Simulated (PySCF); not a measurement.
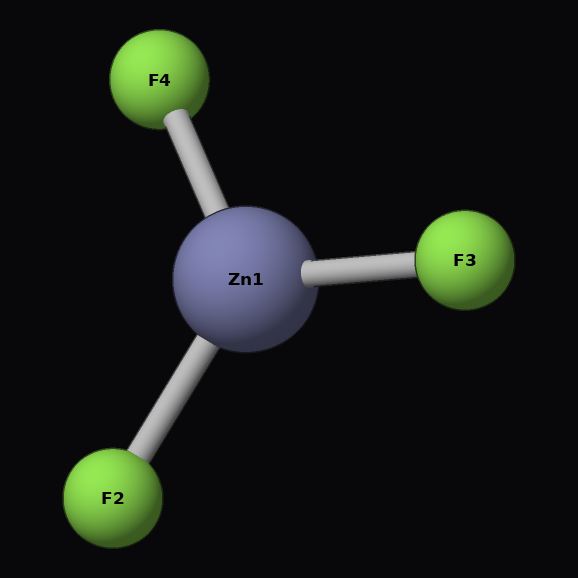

The questions are on atomic polar tensor charges. Charge −1, singlet. The geometry was computed by an optimisation with B3LYP/def2-SVPD. Method: RKS-based B3LYP, Zn def2-SVPD, F def2-SVPD; non-relativistic; density fitting (PySCF 2.14.0).

List the atomic polar tensor charges.

```csv
atom,value (e)
Zn1,1.40
F2,−0.80
F3,−0.80
F4,−0.80
```

The PySCF run behind this (4 atoms in its input) needed 9.9 s on 4 threads (processor not recorded).
